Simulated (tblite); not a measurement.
**C$_{8}$H$_{20}$Si$_{3}$: geometry relaxation (part 1 of 4)**

The run: geometry relaxation of C$_{8}$H$_{20}$Si$_{3}$, SMILES CCC1(C2CC2)[SiH2]C[SiH2]C[SiH2]1. Method and program: GFN2-xTB geometry optimisation, gas phase (tblite 0.8.0).

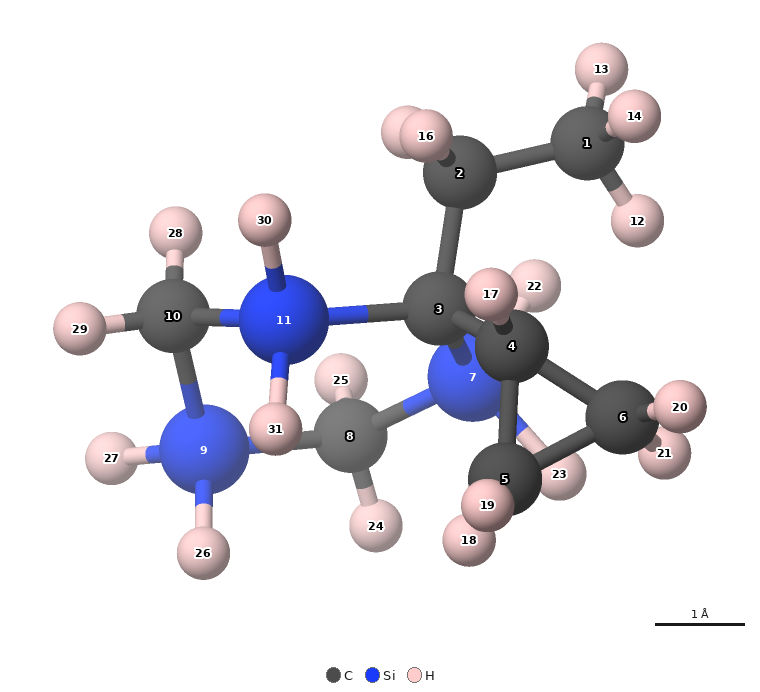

The starting structure (ball-and-stick view, seen at a tilt; atoms are numbered from 1 in the order of the input). Bond lengths as drawn: C–C 1.48 to 1.55 Å, C–H 1.09 to 1.14 Å, C–Si 1.80 to 1.87 Å and H–Si 1.46 to 1.49 Å.

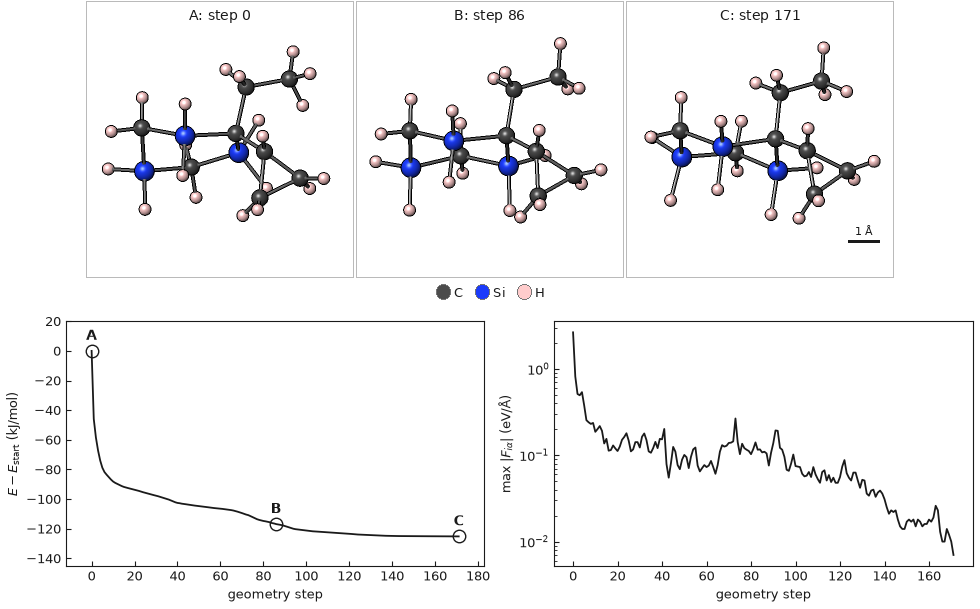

Frames of the relaxation (ball-and-stick view, seen at a tilt) above the curves, on which the letters mark them (steps are counted from 0).

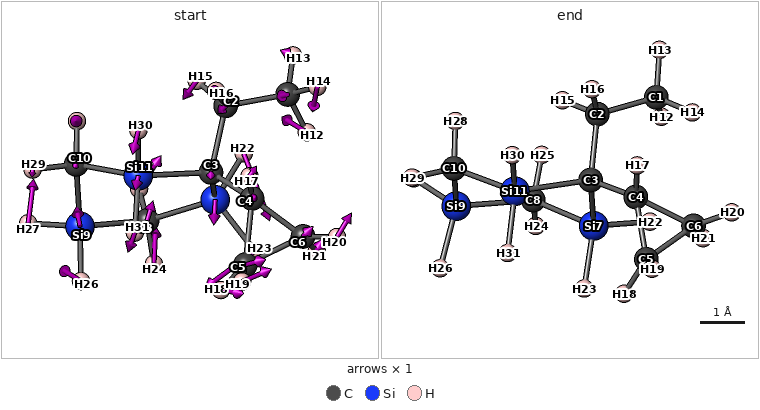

Before (left) and after (right) the relaxation, at one scale (ball-and-stick view, seen at a tilt). The pink arrows give the displacements, at true length. The largest move after the best rigid fit is that of H22, 1.70 Å. Largest moves by element: H 1.70 Å, C 0.67 Å, Si 0.63 Å. Among the contacts that change: C3–Si7 1.798 → 1.913 Å, C3–Si11 1.856 → 1.924 Å, C10–Si11 1.842 → 1.897 Å, C10–H29 1.137 → 1.088 Å. Among the angles that change: C3–Si7–C8 119.0° → 108.7°, C3–C4–C5 113.3° → 122.7°, Si9–C10–Si11 105.4° → 114.4°. The energy falls by 125.1 kJ/mol in 171 geometry steps. The largest force component goes from 2.7 to 0.007 eV/Å. (Atoms are counted from 1 in the order of the input.)

These pictures come from the run below.

### Input
```
{"job": {"kind": "relax", "xc": "GFN2-xTB", "basis": "xTB"}, "charge": 0, "multiplicity": 1}
C     -2.106900     1.996200    -0.031400
C     -0.904100     1.535300    -0.776800
C     -0.400600     0.160300    -0.267100
C     -1.548900    -0.768300    -0.512900
C     -1.271400    -2.199200    -0.070400
C     -2.406300    -1.366100     0.537000
Si     0.182300     0.319600     1.426000
C      1.983600     0.198300     1.761500
Si     3.057400    -0.417700     0.405200
C      2.533100     0.331700    -1.220400
Si     0.847900    -0.337600    -1.547400
H     -2.207500     1.473800     0.944700
H     -2.098100     3.084900     0.195500
H     -3.058100     1.811900    -0.571800
H     -0.125300     2.312900    -0.693200
H     -1.104400     1.397100    -1.844500
H     -1.909200    -0.742100    -1.569800
H     -0.419400    -2.421400     0.585300
H     -1.514600    -2.984000    -0.787800
H     -3.406100    -1.690200     0.158100
H     -2.305500    -1.234700     1.615500
H     -0.256000     1.656100     1.929300
H     -0.472400    -0.649900     2.327600
H      2.137300    -0.473400     2.637600
H      2.357200     1.202200     2.091400
H      2.924600    -1.867500     0.291800
H      4.452800    -0.026000     0.669000
H      2.569900     1.436000    -1.202600
H      3.277100    -0.047700    -1.992000
H      0.342200     0.143500    -2.854700
H      0.837100    -1.804600    -1.618200
```

The first line tells a small driver script what to run in tblite; the rest is the geometry in Å.

Launched with:
```bash
OMP_NUM_THREADS=2 python <driver script> task.json out
```

### What the program printed
```
step      E/eV     max force
  0    -882.38794    2.941
  1    -882.86358    0.947
  2    -882.99348    0.651
  3    -883.08444    0.577
  4    -883.15449    0.585
  5    -883.20477    0.397
  6    -883.23531    0.272
  7    -883.25379    0.264
  8    -883.27046    0.287
  9    -883.28714    0.315
 10    -883.30121    0.257
 11    -883.31083    0.203
 12    -883.31808    0.235
 13    -883.32548    0.233
 14    -883.33287    0.171
 15    -883.33885    0.162
 16    -883.34335    0.125
 17    -883.34720    0.125
 18    -883.35096    0.139
 19    -883.35467    0.121
 20    -883.35829    0.141
 21    -883.36220    0.142
 22    -883.36680    0.178
 23    -883.37169    0.164
 24    -883.37622    0.181
 25    -883.38042    0.152
 26    -883.38458    0.126
 27    -883.38882    0.126
 28    -883.39293    0.154
 29    -883.39657    0.151
 30    -883.40008    0.130
 31    -883.40427    0.175
 32    -883.40901    0.206
 33    -883.41364    0.190
 34    -883.41802    0.131
 35    -883.42255    0.134
 36    -883.42785    0.149
 37    -883.43418    0.194
 38    -883.44071    0.160
 39    -883.44648    0.160
 40    -883.45095    0.160
 41    -883.45289    0.214
 42    -883.45622    0.105
 43    -883.45806    0.074
 44    -883.46042    0.087
 45    -883.46283    0.140
 46    -883.46554    0.134
 47    -883.46767    0.082
 48    -883.46947    0.077
 49    -883.47126    0.094
 50    -883.47316    0.107
 51    -883.47501    0.099
 52    -883.47682    0.084
 53    -883.47871    0.103
 54    -883.48076    0.122
 55    -883.48292    0.130
 56    -883.48483    0.088
 57    -883.48671    0.076
 58    -883.48847    0.075
 59    -883.48975    0.083
 60    -883.49111    0.088
 61    -883.49283    0.094
 62    -883.49485    0.090
 63    -883.49696    0.076
 64    -883.49895    0.078
 65    -883.50110    0.086
 66    -883.50397    0.130
 67    -883.50776    0.152
 68    -883.51218    0.149
 69    -883.51686    0.155
 70    -883.52179    0.168
 71    -883.52713    0.149
 72    -883.53243    0.156
 73    -883.53632    0.271
 74    -883.54287    0.165
 75    -883.55019    0.126
 76    -883.55714    0.163
 77    -883.56441    0.170
 78    -883.56946    0.123
 79    -883.57345    0.114
 80    -883.57704    0.104
 81    -883.57958    0.128
 82    -883.58317    0.150
 83    -883.58611    0.123
 84    -883.59173    0.144
 85    -883.59466    0.135
 86    -883.59910    0.128
 87    -883.60169    0.112
 88    -883.60439    0.101
 89    -883.60775    0.113
 90    -883.61220    0.144
 91    -883.61706    0.206
 92    -883.62216    0.202
 93    -883.62729    0.133
 94    -883.63156    0.126
 95    -883.63456    0.099
 96    -883.63649    0.077
 97    -883.63828    0.075
 98    -883.64016    0.085
 99    -883.64252    0.107
100    -883.64466    0.081
101    -883.64649    0.082
102    -883.64797    0.091
103    -883.64936    0.077
104    -883.65057    0.059
105    -883.65151    0.066
106    -883.65235    0.068
107    -883.65334    0.069
108    -883.65456    0.076
109    -883.65581    0.066
110    -883.65680    0.074
111    -883.65761    0.064
112    -883.65851    0.071
113    -883.65964    0.068
114    -883.66074    0.063
115    -883.66162    0.065
116    -883.66248    0.059
117    -883.66350    0.057
118    -883.66460    0.058
119    -883.66566    0.068
120    -883.66669    0.078
121    -883.66792    0.076
122    -883.66942    0.090
123    -883.67081    0.072
124    -883.67182    0.059
125    -883.67256    0.055
126    -883.67330    0.065
127    -883.67414    0.066
128    -883.67505    0.056
129    -883.67577    0.055
130    -883.67651    0.060
131    -883.67730    0.055
132    -883.67808    0.052
133    -883.67876    0.046
134    -883.67936    0.039
135    -883.67986    0.040
136    -883.68030    0.043
137    -883.68070    0.046
138    -883.68114    0.042
139    -883.68162    0.038
140    -883.68203    0.032
141    -883.68228    0.026
142    -883.68244    0.024
143    -883.68258    0.025
144    -883.68273    0.024
145    -883.68288    0.026
146    -883.68301    0.020
147    -883.68311    0.017
148    -883.68319    0.014
149    -883.68326    0.015
150    -883.68332    0.017
151    -883.68341    0.020
152    -883.68350    0.018
153    -883.68358    0.018
154    -883.68366    0.016
155    -883.68374    0.020
156    -883.68383    0.022
157    -883.68394    0.021
158    -883.68404    0.021
159    -883.68415    0.023
160    -883.68426    0.022
161    -883.68437    0.021
162    -883.68450    0.025
163    -883.68462    0.036
164    -883.68472    0.033
165    -883.68480    0.016
166    -883.68485    0.013
167    -883.68488    0.014
168    -883.68492    0.020
169    -883.68496    0.017
170    -883.68500    0.014
171    -883.68502    0.009
```

### Trajectory as extended XYZ (Å, eV, eV/Å), 27 of the 172 frames kept, from step=0 to step=171
```
31
Properties=species:S:1:pos:R:3:forces:R:3 step=0 energy=-882.38794
C    -2.1069    1.9962   -0.0314   -1.9040   0.6680   0.9670
C    -0.9041    1.5353   -0.7768    0.9280   0.1470  -0.2160
C    -0.4006    0.1603   -0.2671   -1.4520   1.1640  -2.2770
C    -1.5489   -0.7683   -0.5129    0.9750  -1.3460  -0.1870
C    -1.2714   -2.1992   -0.0704   -0.7680   0.1890   0.0700
C    -2.4063   -1.3661    0.5370   -0.7180  -1.7140  -0.7080
Si    0.1823    0.3196    1.4260   -0.8620   0.5550   2.6570
C     1.9836    0.1983    1.7615    1.1810   0.5770   1.9270
Si    3.0574   -0.4177    0.4052    1.2650  -0.3440  -0.2500
C     2.5331    0.3317   -1.2204    1.5660   0.3400  -0.9330
Si    0.8479   -0.3376   -1.5474    0.0180  -0.7750  -1.4300
H    -2.2075    1.4738    0.9447    0.0300   0.3710  -0.6770
H    -2.0981    3.0849    0.1955    0.1030  -0.6300  -0.2150
H    -3.0581    1.8119   -0.5718    0.5660  -0.0080   0.1830
H    -0.1253    2.3129   -0.6932   -0.0320  -0.3530  -0.0490
H    -1.1044    1.3971   -1.8445   -0.2640   0.4090   0.1330
H    -1.9092   -0.7421   -1.5698   -0.1390   0.2570   1.0940
H    -0.4194   -2.4214    0.5853   -0.4290   0.2030  -0.4800
H    -1.5146   -2.9840   -0.7878    0.0720   0.1140   0.4410
H    -3.4061   -1.6902    0.1581    0.7080   0.4620   0.7610
H    -2.3055   -1.2347    1.6155   -0.3210   0.5120  -0.7110
H    -0.2560    1.6561    1.9293    0.2120  -0.2210   0.0460
H    -0.4724   -0.6499    2.3276    0.1290   0.0250   0.0630
H     2.1373   -0.4734    2.6376   -0.1060   0.5840  -0.4910
H     2.3572    1.2022    2.0914   -0.2970  -0.8330  -0.2140
H     2.9246   -1.8675    0.2918    0.1070  -0.1990   0.0250
H     4.4528   -0.0260    0.6690    0.0410  -0.1180   0.0230
H     2.5699    1.4360   -1.2026    0.0600  -0.6190  -0.1340
H     3.2771   -0.0477   -1.9920   -1.0080   0.7020   0.7090
H     0.3422    0.1435   -2.8547    0.1310  -0.0980  -0.0370
H     0.8371   -1.8046   -1.6182    0.2100  -0.0210  -0.0910
31
Properties=species:S:1:pos:R:3:forces:R:3 step=7 energy=-883.25379
C    -2.1685    2.0305   -0.0211   -0.0430   0.0000   0.0320
C    -0.9279    1.5668   -0.7860   -0.0480  -0.0170   0.0400
C    -0.4132    0.1931   -0.3155   -0.2410  -0.0380  -0.1010
C    -1.5076   -0.8396   -0.5135   -0.1590  -0.0700  -0.1330
C    -1.2995   -2.2582   -0.0810   -0.1100   0.0770   0.0510
C    -2.4234   -1.4508    0.5013   -0.0540   0.0350   0.0660
Si    0.1538    0.3431    1.5083    0.0270   0.0170   0.0410
C     2.0246    0.2054    1.8141    0.1090   0.0190   0.0680
Si    3.1350   -0.4335    0.4194    0.0620   0.0580  -0.0570
C     2.5804    0.3133   -1.2341    0.0650  -0.0020  -0.0830
Si    0.8664   -0.3646   -1.6315    0.0080  -0.0060  -0.0210
H    -2.2387    1.5013    0.9257   -0.0940   0.1020  -0.0150
H    -2.1217    3.0992    0.1868   -0.1260  -0.0750  -0.0830
H    -3.0737    1.8091   -0.5849    0.0450   0.0930   0.0460
H    -0.1169    2.2942   -0.6874   -0.0840   0.0030   0.0630
H    -1.1777    1.5179   -1.8520    0.0220   0.0340   0.0860
H    -1.9728   -0.7253   -1.4850   -0.0340  -0.0080  -0.1780
H    -0.4413   -2.4255    0.5593   -0.1330  -0.1430  -0.0810
H    -1.5209   -3.0610   -0.7740    0.0240   0.0540   0.1750
H    -3.4417   -1.6757    0.2080    0.1090  -0.0060  -0.0900
H    -2.3591   -1.1470    1.5308    0.0340   0.0050   0.0950
H    -0.2434    1.6893    1.9911    0.0790  -0.2090   0.0550
H    -0.4755   -0.6745    2.3829    0.1100   0.1850  -0.0710
H     2.1669   -0.4385    2.6811    0.0320   0.0610  -0.0050
H     2.3787    1.1896    2.1198    0.0190  -0.0450  -0.0220
H     2.9660   -1.8932    0.3032    0.1620   0.0490   0.0700
H     4.5319   -0.0472    0.6851   -0.0060  -0.1110   0.0110
H     2.5876    1.4023   -1.2223   -0.0260  -0.0650   0.0900
H     3.2644    0.0182   -2.0269    0.0100  -0.0150   0.0410
H     0.3647    0.1290   -2.9336    0.1320  -0.1130   0.0250
H     0.8911   -1.8381   -1.6536    0.1070   0.1340  -0.1150
31
Properties=species:S:1:pos:R:3:forces:R:3 step=13 energy=-883.32548
C    -2.1996    2.0409   -0.0163   -0.0490   0.0140  -0.0160
C    -0.9581    1.5748   -0.7735    0.0950  -0.1010  -0.0040
C    -0.4469    0.1863   -0.3372    0.0270  -0.0670   0.0070
C    -1.5386   -0.8547   -0.5408   -0.0030   0.0550   0.0430
C    -1.3334   -2.2638   -0.0730    0.0760   0.0190  -0.0910
C    -2.4406   -1.4458    0.5041   -0.0720   0.1520  -0.0720
Si    0.1776    0.3366    1.4853    0.0260  -0.0480   0.0090
C     2.0545    0.2083    1.8158    0.0000   0.0460   0.0000
Si    3.1660   -0.4272    0.4172    0.0420  -0.0440   0.0720
C     2.5937    0.3028   -1.2362    0.0240   0.0470   0.0310
Si    0.8726   -0.3575   -1.6376   -0.0480  -0.0230   0.0350
H    -2.2836    1.5350    0.9404   -0.0330   0.0490   0.0040
H    -2.1661    3.1120    0.1615   -0.0280   0.0460   0.0010
H    -3.0953    1.8245   -0.5902   -0.0830  -0.0520   0.0190
H    -0.1403    2.2896   -0.6505   -0.0580   0.0430   0.0760
H    -1.1950    1.5603   -1.8411    0.0020  -0.0150  -0.0150
H    -2.0076   -0.7398   -1.5176    0.0610  -0.0810   0.0560
H    -0.4743   -2.4595    0.5461    0.1000   0.0630   0.1380
H    -1.5481   -3.0860   -0.7326   -0.1920  -0.0810  -0.1050
H    -3.4481   -1.6809    0.1977   -0.0850  -0.0060   0.0270
H    -2.3677   -1.1198    1.5273   -0.0040   0.0070   0.0190
H    -0.2173    1.6503    2.0334    0.0200  -0.0080  -0.0560
H    -0.4476   -0.6416    2.3908    0.0310  -0.0520  -0.0380
H     2.1928   -0.4200    2.6972    0.0050   0.0190  -0.1260
H     2.4024    1.1950    2.1219   -0.0030  -0.0160  -0.0800
H     3.0414   -1.8877    0.3329    0.0550  -0.0640   0.0170
H     4.5681   -0.0874    0.6938    0.0580   0.0240  -0.0120
H     2.5872    1.3887   -1.1989    0.0260   0.0560   0.0210
H     3.2772    0.0255   -2.0363   -0.0240  -0.0090   0.0670
H     0.4158    0.0931   -2.9638    0.0240   0.0420  -0.0350
H     0.9469   -1.8222   -1.7052    0.0120  -0.0150   0.0070
```

Time and hardware: the GFN2-xTB geometry optimisation behind this (31 atoms in its input) took 2.8 s on 2 threads of Intel Xeon 6975P-C, with a peak memory of 0.18 GiB. The host was shared with other jobs.
